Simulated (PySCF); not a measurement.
## EPR calculation, with input and output: C3H3F4Se

C3H3F4Se, multiplicity 2, SMILES F[CH][Se]CC(F)(F)F, computed with UKS B3LYP, def2-TZVP-core on Se, pcH-1 on C F H, non-relativistic, mean-field spin-orbit, GIAO (PySCF 2.14.0).

It belongs to a series of runs on one base structure; here: H removed from sp3 C.

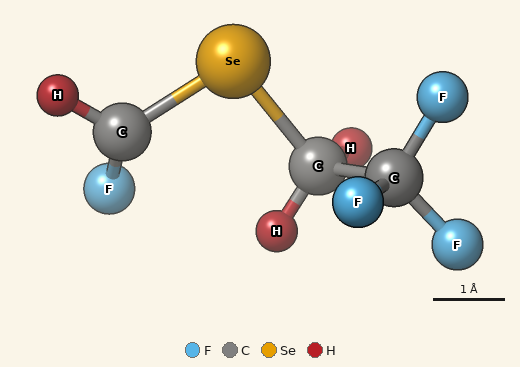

*The structure (ball-and-stick view, seen at a tilt).*

Bond lengths as drawn: C–C 1.51 Å, C–F 1.34 to 1.35 Å, C–H 1.08 to 1.09 Å and C–Se 1.86 to 1.98 Å.

### The input
```
{"job": {"kind": "epr", "basis": "pcH-1"}, "charge": 0, "multiplicity": 2}
F      2.458863     1.046196     0.380053
C      2.271558    -0.285687     0.298770
Se     0.949531    -0.850790    -0.874546
C     -0.408900     0.487877    -0.327961
C     -1.641657    -0.256080     0.116759
F     -2.110346    -1.058395    -0.850288
F     -1.407251    -1.033282     1.180493
F     -2.642244     0.571292     0.452176
H      3.208867    -0.825825     0.277256
H     -0.011146     1.080017     0.496257
H     -0.661851     1.127346    -1.174933
```

The first line tells a small driver script what to run in PySCF; the rest is the geometry in Å.

Launched with:
```bash
OMP_NUM_THREADS=1 python <driver script> task.json out
```

### The program's output
```
UKS, coarse grid
  cycle   1  E = -2916.87516414  |g| = 1.61e+00
  cycle   2  E = -2916.64876335  |g| = 1.29e+00
  cycle   3  E = -2916.97452151  |g| = 5.61e-01
  cycle   4  E = -2917.06290754  |g| = 1.02e-01
  cycle   5  E = -2917.06523765  |g| = 3.01e-02
  cycle   6  E = -2917.06555201  |g| = 9.51e-03
  cycle   7  E = -2917.06558211  |g| = 1.90e-03
  cycle   8  E = -2917.06558347  |g| = 1.46e-03
  cycle   9  E = -2917.06558705  |g| = 4.41e-04
UKS, final grid
  cycle   1  E = -2917.06560183  |g| = 5.16e-04
  cycle   2  E = -2917.06560168  |g| = 7.96e-04
  cycle   3  E = -2917.06560196  |g| = 8.27e-05
  cycle   4  E = -2917.06560196  |g| = 2.73e-05
E = -2917.06560196 Eh   <S^2> = 0.7553 (exact 0.7500)
g shifts (ppm)      1          2          3
  rmc          -219       -219       -219
  gc            -11         87         45
  oz_so       -3948       4175      17241
  total       -4168       4049      17078
hyperfine (MHz)  atom isotope    a_iso     a_fc   dipolar eigenvalues
    0   19F     232.92     225.34   -235.50   -205.85    441.35
    1   13C     307.49     306.05    -72.15    -67.70    139.85
    2  77Se     -14.54      -4.16   -110.43    -80.38    190.81
    3   13C      22.29      22.22     -2.33     -1.65      3.98
    4   13C       5.76       5.77     -0.70     -0.31      1.01
    5   19F      -1.00      -1.04     -1.88      0.34      1.54
    6   19F       0.97       1.04     -3.54     -0.25      3.79
    7   19F       9.28       9.30     -5.15     -4.91     10.06
    8    1H     -19.98     -20.24    -29.77     -5.01     34.78
    9    1H      -1.22      -1.27     -4.10     -1.92      6.03
   10    1H       0.29       0.31     -2.39     -1.87      4.26
```

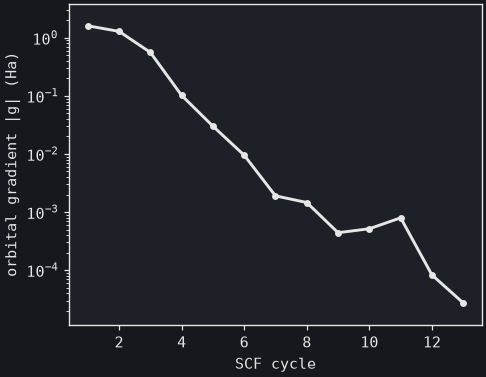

*Convergence of the self-consistent field: orbital gradient |g| against the SCF cycle.*

All cycles printed in the log are drawn one after another.

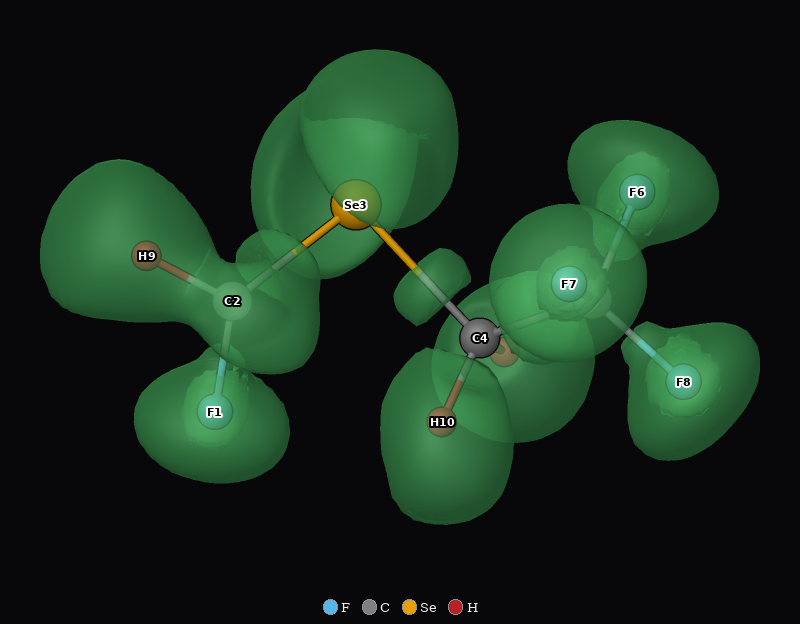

*Isosurface of the electron localisation function at 0.75 (green), seen at a tilt. Only the valence region is drawn (cores and ρ < 0.01 e/Å³ removed).*

Profiles from the grid: C–F (1.34 Å): the ELF peaks at about 0.85 between the atoms (a shared but strongly polarised pair).

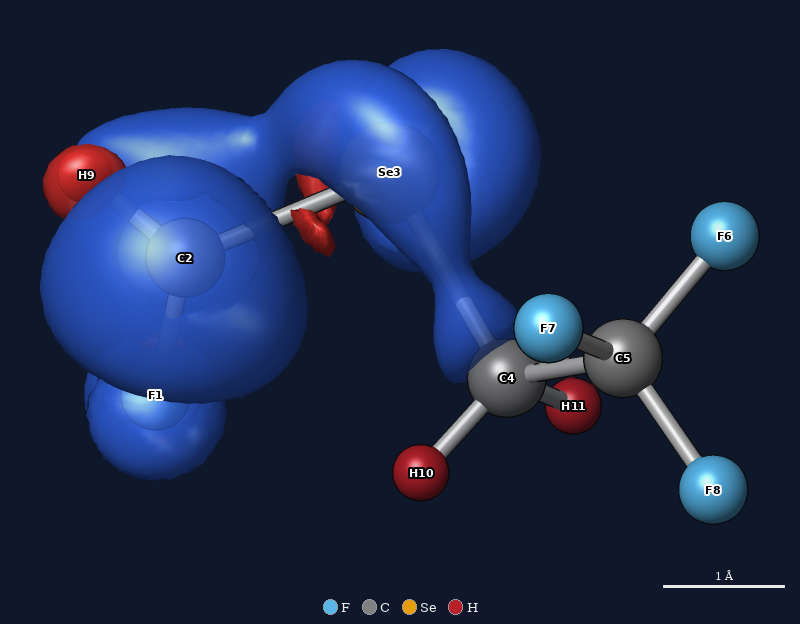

*Isosurfaces of the spin density (α minus β) at +0.015 (blue) and −0.015 e/Å³ (red), seen at a tilt.*

The unpaired spin (1 electron) lies mostly on C2 (about 0.6), Se3 (about 0.2) and F1 (about 0.1), in electrons by Hirshfeld's partition.

### Key numbers

| quantity | value |
| --- | --- |
| outcome | converged |
| total energy | −2917.065602 hartree |
| ⟨S²⟩ | 0.755 |
| isotropic g | 2.0080 |
| hardware | 1 CPU thread, shared host |
| wall time | 3.7 min |
| peak memory | 1.3 GiB |

Hardware used: one thread of Arm Neoverse V1. The machine was shared with other jobs.
